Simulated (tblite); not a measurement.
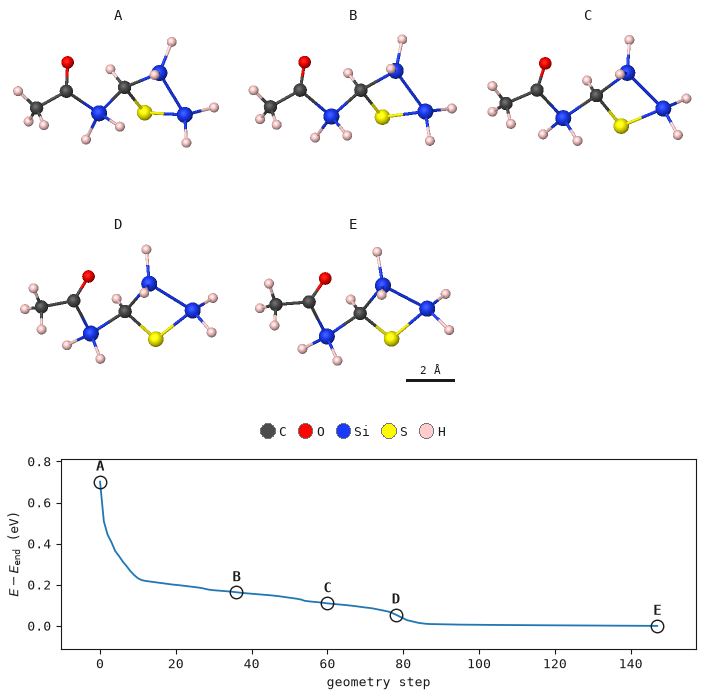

Frames of a relaxation of C$_{3}$H$_{10}$OSSi$_{3}$, marked on the history of the run. The picture is a ball-and-stick view, seen from a free direction.

The calculation used tblite, GFN2-xTB geometry optimisation, gas phase. 

What happens along the run?

Over 147 geometry steps the energy falls by 0.702 eV. The atom that moves furthest after the best rigid fit is an H atom (1.49 Å). Largest moves by element: H 1.49 Å, O 1.00 Å, S 1.00 Å, Si 0.73 Å, C 0.72 Å. Among the contacts that change: O–Si 4.039 → 2.579 Å, Si–Si 2.230 → 2.337 Å, C–Si 1.841 → 1.930 Å, C–Si 1.864 → 1.943 Å. Among the angles between lasting bonds that change: C–Si–C 112.4° → 97.1°, S–Si–H 115.9° → 106.2°, H–Si–H 115.2° → 105.8°. Among other motions, torsion angles change about C–Si by about 45°, C–Si by about 35°, C–S by about 35°. The run took 2.8 s on 1 thread of Arm Neoverse N1 (shared host). From step 0 to 36: an H atom moves most (0.50 Å), energy −0.538 eV. From step 36 to 60: an H atom moves most (0.60 Å), energy −0.054 eV. From step 60 to 78: O and H atoms move most (0.61 Å), energy −0.054 eV. From step 78 to 147: an H atom moves most (0.25 Å), energy −0.055 eV.
